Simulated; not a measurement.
# O on the Al(100) surface

O atoms on one face of an Al(100) slab of four planes, one for every four atoms of the outermost plane. The atoms were relaxed with PBE. Deeper planes are drawn paler.

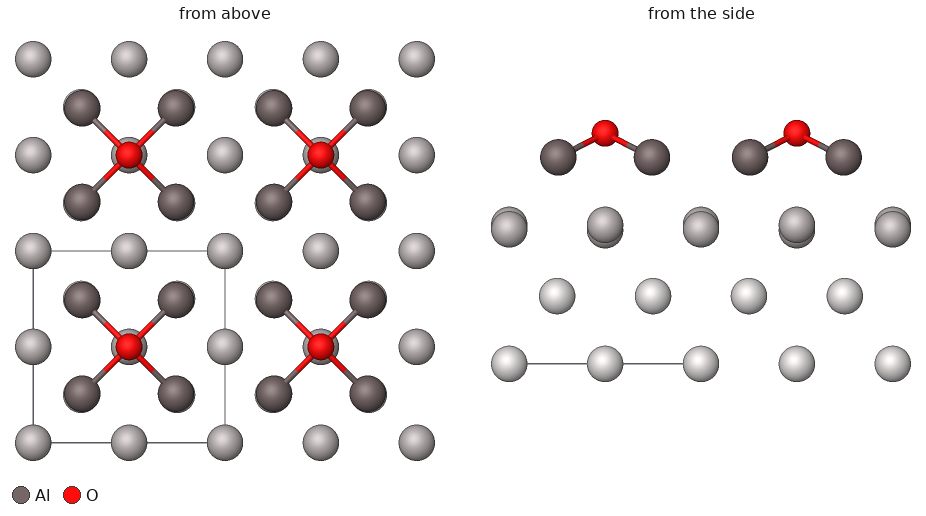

Each O sits in a hollow between four atoms, 0.72 Å above the outermost plane of Al, with O–Al distances of 2.10 Å. Whether another site would be lower in energy isn't told by this run.

The run (relaxation of atoms and DOS, PBE, Al16O, 17 atoms, k-mesh 6×6×1, cutoff 420 eV) took 64 s on 2 threads of Arm Neoverse V1, shared host.
